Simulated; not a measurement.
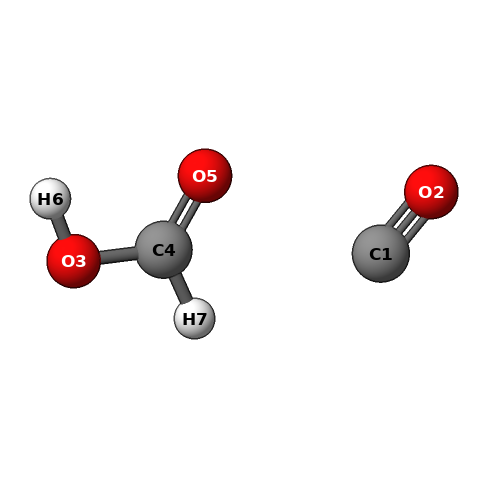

The questions are on Mulliken charges. The geometry was computed by an optimisation with PBE-D4/def2-SVP. No frequency run is at hand to confirm it as a minimum. Properties computed with RKS PBE-D4/def2-SVP.

Which atom carries the highest charge (most positive or least negative)?

Answer. H6 (0.18 e).

And the lowest?

Answer. O5 (−0.21 e).

Give the Mulliken charges atom by atom.

```tsv
atom	value (e)
C1	−0.02
O2	0.00
O3	−0.15
C4	0.17
O5	−0.21
H6	0.18
H7	0.04
```

Mulliken values depend strongly on the basis set and can even reverse the polarity of a bond.

The run behind this (7 atoms in its input) needed 11 s of wall time on 4 threads of Arm Neoverse V1. The host was shared with other jobs. The program was a development build.
